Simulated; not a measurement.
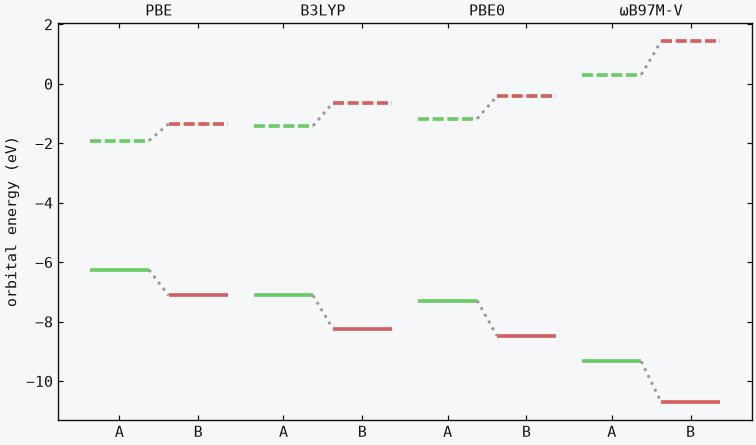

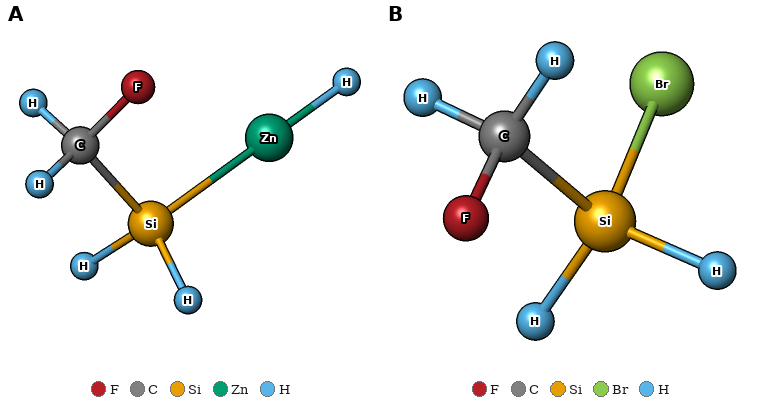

One change: A, CH₅FSiZn (SMILES FC[SiH2][ZnH]), becomes B, CH₄BrFSi (SMILES FC[SiH2]Br). ZnH on Si is replaced by Br. HOMO (solid) and LUMO (dashed) computed in def2-TZVPP at PBE0-D4/def2-TZVP geometries, both minima by their frequencies, gas phase. Empty levels above zero depend strongly on the basis.

Question: What does the change do to HOMO and LUMO?

Answer: PBE: the HOMO falls by 0.86 eV, the LUMO rises by 0.57 eV, and the separation goes from 4.34 to 5.77 eV. B3LYP: the HOMO falls by 1.12 eV, the LUMO rises by 0.77 eV, and the separation goes from 5.70 to 7.59 eV. PBE0: the HOMO falls by 1.18 eV, the LUMO rises by 0.75 eV, and the separation goes from 6.12 to 8.05 eV. ωB97M-V: the HOMO falls by 1.36 eV, the LUMO rises by 1.12 eV, and the separation goes from 9.64 to 12.12 eV.

Question: Do the functionals agree on the effect?

Answer: They agree on the direction for both levels; the HOMO shift lies between −1.36 and −0.86 eV and the LUMO shift between 0.57 and 1.12 eV, while the separations themselves differ by up to 6.4 eV between functionals.

Caveats: one conformer of each flexible molecule.
